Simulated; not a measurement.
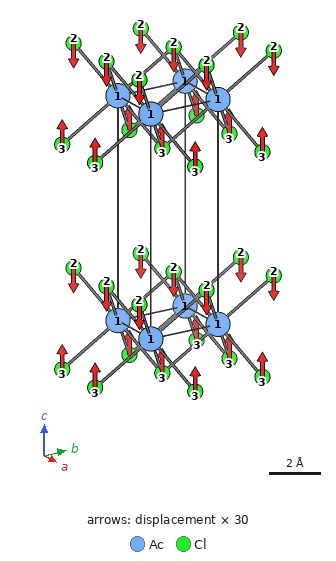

This is a relaxation of solid AcCl$_{2}$ (built on the CdI2 type). The starting structure is drawn; red arrows show the displacements (the part carried along by the change of the cell is left out), magnified 30 times.

A ball-and-stick model of the cell of the calculation, seen slightly off an axis.

Case: volume × 1.040.

All numbers below come from an electronic-structure code, DFT PBEsol, scalar-relativistic, plane waves, PAW.

The input:
```yaml
crystal:
  lattice:
    - [4.0679915492, 1.0e-10, 0.0]
    - [-2.0339957747, 3.522984024, 0.0]
    - [0.0, 0.0, 9.1330582826]
  atoms:
    - { symbol: Ac, position: [0.0, 0.0, 0.0] }
    - { symbol: Cl, position: [0.3333333333, 0.6666666667, 0.2012137007] }
    - { symbol: Cl, position: [0.6666666667, 0.3333333333, 0.7987862993] }
basis:
  ecutwfc: 600
  ecutrho_ratio: 5
kpoints:
  mp_grid: { grid: [10, 10, 4] }
hamiltonian:
  xc: pbesol
scf:
  occupations: { method: gaussian, width: 0.05 }
output:
  forces: true
  stress: true
  eigenvalues: true
  write_density: true
  write_potential: true
  elf: true
  volumetric_format: npy
relax:
  f_tol: 0.01
  max_steps: 40
  cell: { stress_tol: 0.1, fix: [volume] }
```

Run as
```bash
dft run input.yaml --threads 4 --pin off --max-ram 4096MiB --backend cpu --events-out ev --progress --plain --runs-dir out
```

### Which element moves most?

Chlorine: up to 0.035 Å, against 0.000 Å for actinium.

### What happened in the run?

The largest moves relative to the cell, 0.035 Å, are those of Cl2 and Cl3. Cl3 goes along +c. Ac stays in place. The drawn cell changes at constant volume: a = b 4.068 → 4.043 Å (−0.6 %), c 9.133 → 9.246 Å (+1.2 %). Among the contacts that change: Ac1–Cl2 2.982 → 2.963 Å. The space group stays P-3m1 (No. 164). Over 3 accepted moves (4 points after the start) the energy falls by 1.9 meV per atom. Largest force component: 0.14 eV/Å at the start, 0.0064 eV/Å at the end. The pressure goes from −0.68 to −0.09 GPa. At 1 point the geometry stayed and the basis and grid were re-selected for the new cell (energy shift of less than 0.05 meV per atom at most each time). The run took of the order of 80 core-seconds on a shared host.

Limits of the set-up: an odd number of electrons was run without spin polarisation, which fails if the electron would localise.
